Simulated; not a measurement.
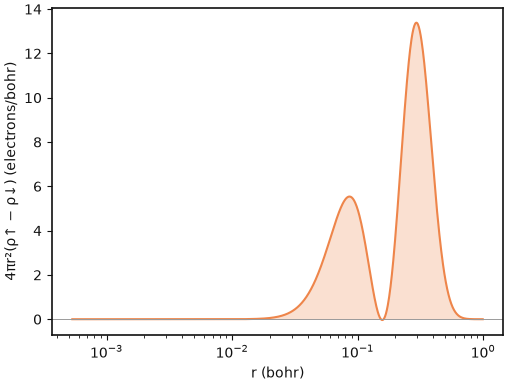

Pu⁵⁵⁺ (Z = 94, 39 electrons) in the configuration [Kr] 4d3 (high spin). Method: non-relativistic Kohn-Sham, PBE, spin-polarised, spherical densities, point nucleus; computed with the in-house radial solver.

The plot shows the radial spin density.

Describe it and give its main numbers.

The curve integrates to 3 unpaired electrons, held by 4d (+3). Its largest value, 13.4 electrons/bohr, lies near r = 0.29 bohr. Regions of the opposite sign are negligible. At the nucleus the spin density is −5.75 bohr⁻³.

The run behind this took 0.14 s on one thread (processor not recorded).
